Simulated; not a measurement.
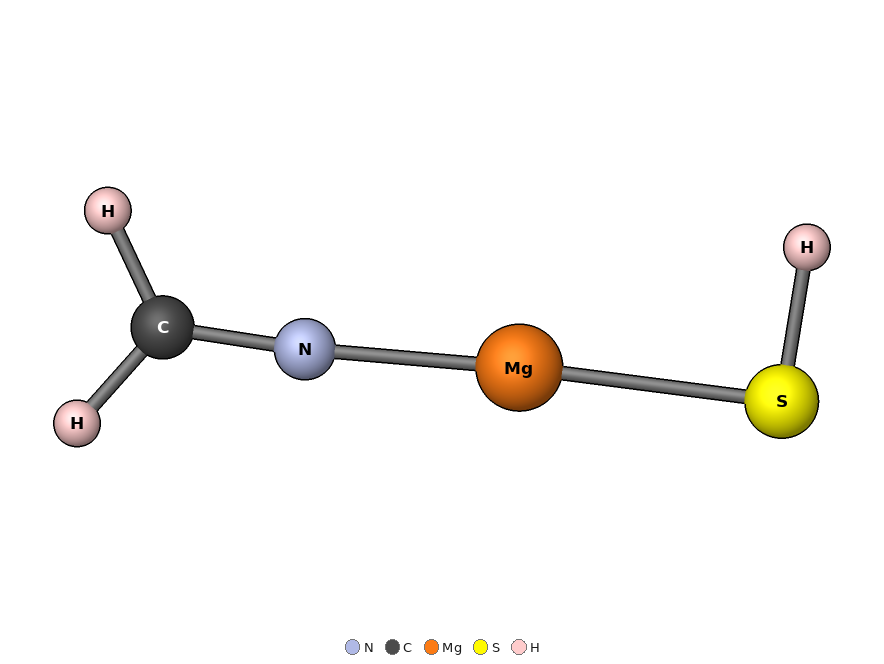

Computed geometry: PBE-D4/def2-SVP optimisation. No frequency run is at hand to confirm it as a minimum. Properties computed with RKS PBE-D4/def2-SVP.

Estimate the dispersion correction.

Answer. −10.4 kJ/mol.

Estimate the dipole moment.

Answer. 1.56 D.

Run time: the run behind this (7 atoms in its input) took 39 s of wall time on 2 threads of Intel Xeon Platinum 8375C. The host was shared, and the program was a development build.
